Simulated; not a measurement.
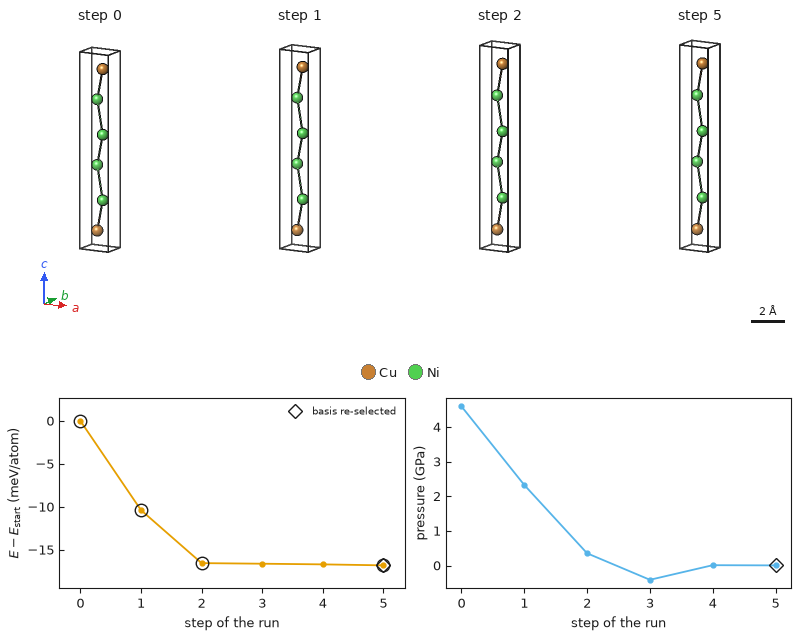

Frames of a relaxation of solid CuNi2 (a generated structure, set up in P-3m1) (coarse preliminary run), marked on the history of the run. Style: ball-and-stick. Shown: the cell of the calculation, slightly off an axis.

Theory: DFT PBE, scalar-relativistic, plane waves, PAW. Settings: plane-wave cutoff 420 eV; k-point mesh 6 × 6 × 2; occupations gaussian; smearing width 0.1 eV; collinear spin; cell and atoms relaxed; force threshold 0.04 eV/Å; at most 70 steps.

Describe the path.

Answer. The largest moves relative to the cell, 0.064 Å, are those of Ni atoms. Largest moves by element: Ni 0.064 Å, Cu 0.043 Å. The drawn cell changes as follows: a = b 2.514 → 2.501 Å (−0.5 %), c 12.011 → 12.437 Å (+3.5 %); the volume changes by +2.5 %. Some distances before and after: Cu–Cu 2.473 → 2.598 Å, Cu–Ni 2.473 → 2.543 Å, Ni–Ni 2.473 → 2.492 Å, Ni–Ni 2.514 → 2.501 Å. The space group stays P-3m1 (No. 164). The energy falls by 16.8 meV per atom in 4 accepted moves (5 points after the start). The largest force component goes from 0.31 to 0.0052 eV/Å. The pressure goes from 4.59 to 0.00 GPa. At 1 point the geometry stayed and the basis and grid were re-selected for the new cell (energy shift of 0.1 meV per atom at most each time). Energy changes below include the shifts from bases selected anew. From step 0 to 1: Ni atoms move most (0.02 Å), volume +1.1 %, energy −10.4 meV per atom. From step 1 to 2: Ni atoms move most (0.03 Å), volume +1.1 %, energy −6.2 meV per atom. From step 2 to 5: volume +0.2 %, energy −0.3 meV per atom.

Limits of the set-up: the k-point mesh may be coarse for a cell with partly filled bands.

Run time: the PBE cell relaxation behind this (6 atoms in its input) took 2.8 min (wall time) on one thread of Intel Xeon at 2.5 GHz (Skylake/Cascade Lake), with a peak memory of 0.47 GiB. Launch command: `dft run input.yaml --threads 1 --pin off --max-ram 2560MiB --backend cpu --events-out ev --progress --plain --runs-dir out`. The host was shared, so the time is rough. The program was a development build.
